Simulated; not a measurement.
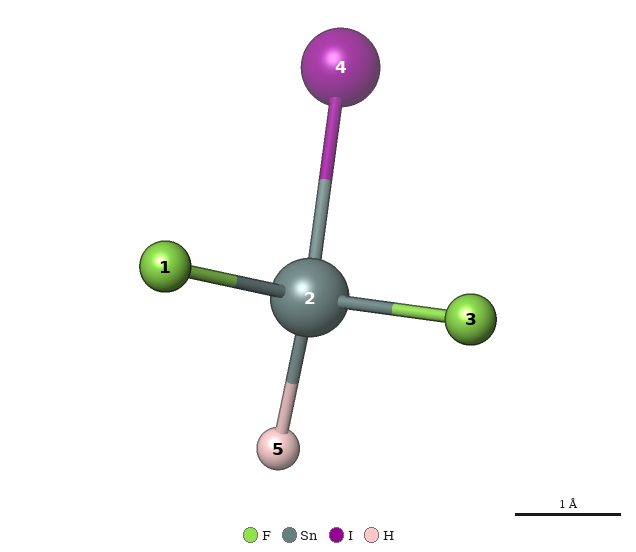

The picture comes from a calculation with the program.

Orthographic view. Distant atoms are faded towards the background colour. The species has charge +1 and is a spin doublet. Geometry: the geometry of the neutral molecule.

Give the geometry as a Z-matrix, atoms in numerical order, with these reference atoms: 2 to 1; 3 to 2, 1; 4 to 2, 1, 3; 5 to 2, 1, 3.

```
F  
Sn   1   1.902
F    2   1.902   1   103.0
I    2   2.630   1   107.8   3  -113.9
H    2   1.692   1   109.2   3   115.9
```

Time and hardware: the PBE-D4/def2-TZVPP run behind this (5 atoms in its input) took 27 s (wall time) on 2 threads of AMD EPYC 7R13. The host was shared with other jobs. The program was a development build.
